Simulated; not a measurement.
# Bond angles in amorphous silicon

Amorphous silicon at 2.24 g/cm³. 60 atoms were melted at 2500 K with the EDIP potential (1998) and cooled to 300 K at 5 K/ps; the structure is a snapshot at 300 K. The density is an input, not a result.

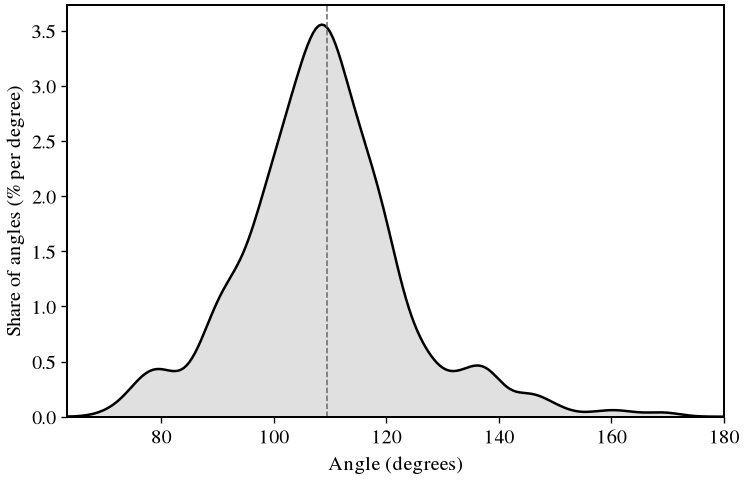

The Si–Si–Si angles average 108.7° with a standard deviation of 14.5°; 58 of the 60 atoms have four neighbours, and a regular tetrahedron has 109.5° (dashed). The curve is smoothed by 3°.

Values given without a source come from calculations.

The run (SCF and DOS, PBE, Si, 60 atoms, k-mesh 1×1×1, cutoff 420 eV) took 7.9 s on 4 threads of Intel Xeon Platinum 8375C at 2.90GHz (Ice Lake), shared host.
